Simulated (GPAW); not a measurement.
# HfRu: crystal density minus free atoms

HfRu, cubic, space group Pm3̄m (No. 221), with a = 3.250 Å. Plotted is the PBE density from GPAW (a 450 eV cutoff and 7 × 7 × 7 k-points) minus the superposed densities of free spherical atoms, in a plane that holds the shortest Hf–Ru distance. The cell and the atoms were relaxed with PBE first. Green marks more electrons than in the free atoms, pink fewer; grey discs hide the 0.65 Å about each nucleus in or near the plane. Values under −0.18 e/Å³, found near nuclei, share the last colour.

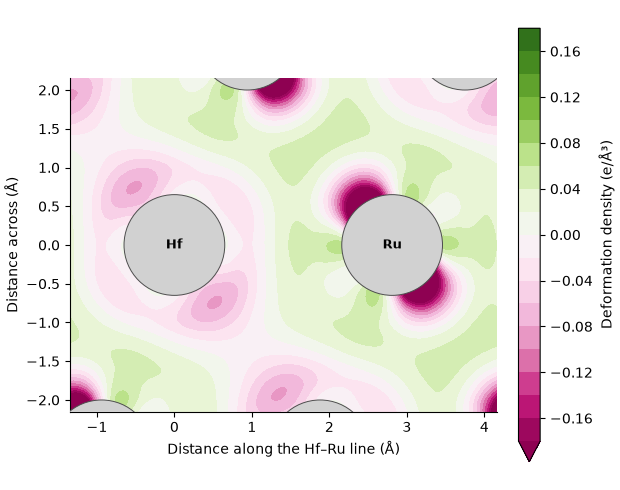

Hf and Ru are 2.81 Å apart. Halfway between them the deformation density is 0.037 e/Å³. Summed over the region nearest to each atom, the charges are Ru −0.16 e and Hf +0.16 e (positive: electrons lost). The run says nothing on whether this crystal structure is the stable one.

Values given without a source come from calculations.

Measured cost: 4.9 s on 4 MPI ranks of Arm Neoverse V2, shared host (GPAW, SCF and density, PBE, HfRu, 2 atoms, k-mesh 7×7×7, cutoff 450 eV).
